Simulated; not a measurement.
# CsClO₄: crystal structure

CsClO₄ (space group F4̄3m, No. 216); a = 7.884 Å. This is the relaxed structure, by PBEsol.

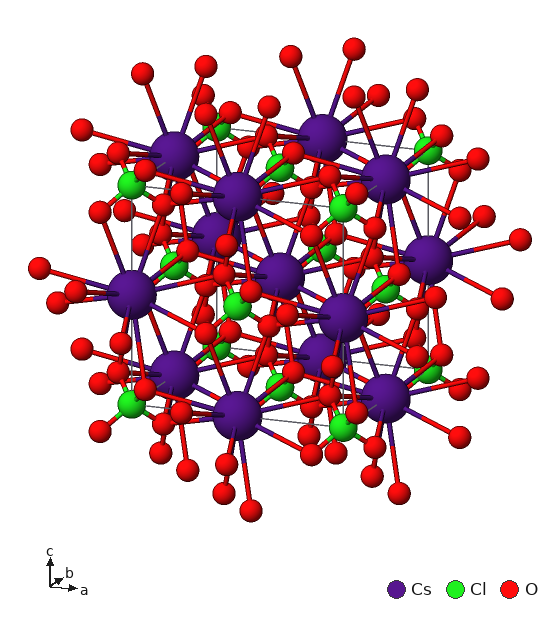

Atoms beyond the cell are drawn where they complete the neighbours of those inside.

Around each Cs lie twelve O, 3.32 Å away. Around each Cl lie four O, at the corners of a regular tetrahedron, 1.46 Å away. No two ClO₄ tetrahedra have an atom in common. Each O is bound to one Cl and three Cs. The bonds link all atoms into one three-dimensional net.

With 4 formula units in a cell of 490.1 Å³ the density is 3.15 g/cm³. The structure was constructed for the calculation and doesn't come from an experiment.

Cost of the run (cell relaxation, PBEsol, CsClO4, 6 atoms, k-mesh 4×4×4, cutoff 420 eV): 3.4 s of wall time on 8 threads of Intel Xeon at 2.70GHz, shared host.
